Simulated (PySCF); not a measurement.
```xyz
32
charge 0, multiplicity 1
B     2.6940    1.0948    0.6034
N     2.0858    2.2357   -0.0107
B     1.0033    2.7175    0.7736
N    -0.2851    2.5523    0.1847
B    -0.5014    2.4400   -1.2220
N    -1.3360    1.4543   -1.8041
B    -1.2854    1.9086    1.0478
N    -1.8619    0.7468    0.5242
B    -1.8453    0.4368   -0.8793
N    -2.0541   -0.9026   -1.3563
B    -2.2897   -0.3644    1.3977
N    -2.1795   -1.6715    0.9127
B    -1.7207   -1.9257   -0.4143
N    -0.7811   -2.9286   -0.7806
B     0.4470   -2.8427   -0.0035
N     1.6295   -2.2414   -0.5696
B     2.3592   -1.4316    0.2952
N     2.7516   -0.1317   -0.1490
H     3.0956    1.1210    1.7132
H     1.7845    2.2191   -0.9680
H     1.1159    3.0990    1.8236
H     0.0882    3.2062   -1.9523
H    -1.6127    1.3795   -2.7750
H    -1.4688    2.2073    2.1885
H    -1.9623   -1.0410   -2.3580
H    -2.7103   -0.0467    2.4486
H    -2.3346   -2.4313    1.5293
H    -0.6506   -3.0525   -1.7745
H     0.4713   -3.1024    1.1577
H     1.6035   -1.9606   -1.5542
H     2.5314   -1.6457    1.4591
H     2.5338    0.0452   -1.1391
```

Geometry: a frame of a GFN2-xTB molecular-dynamics simulation, not a minimum.

What structure does this define?

The molecule is B₉H₁₄N₉. Its SMILES string is `B1NBNBN2BNB3NB(NBN1)NBN3B2`. Independent rings (smallest set): 2 of 6 members, 1 of 14 members. Among its groups: B–H bond.

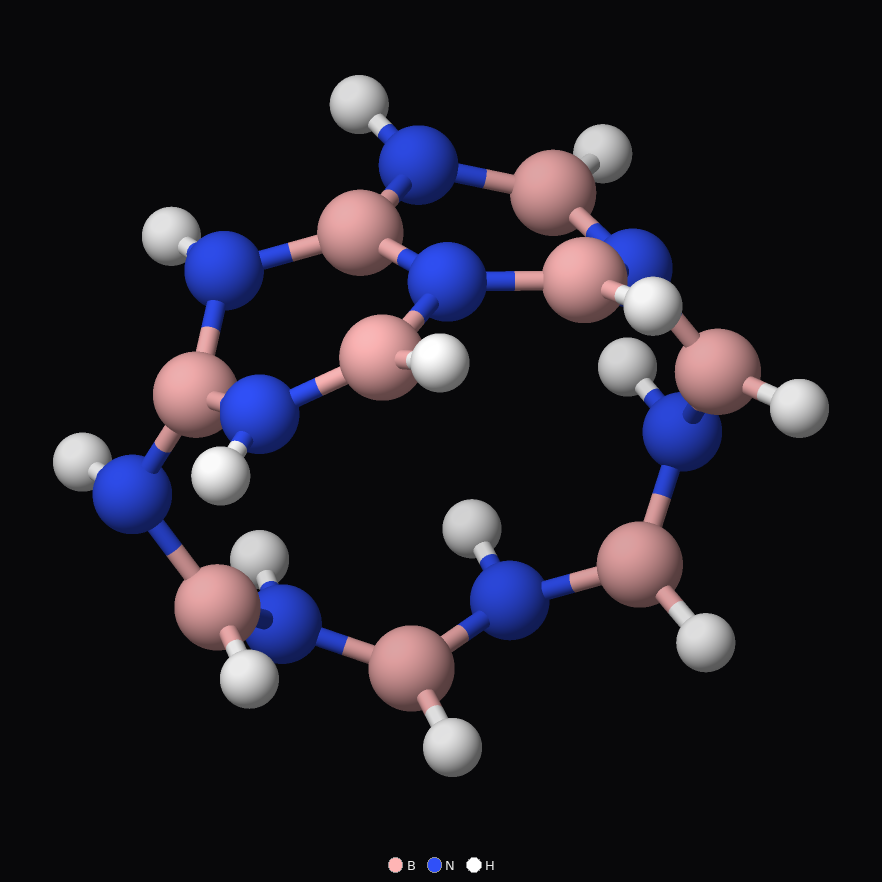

Run time: the run behind this (32 atoms in its input) took 27 s on one thread of Arm Neoverse V2, with a peak memory of 0.59 GiB. The host was shared, so the time is rough.
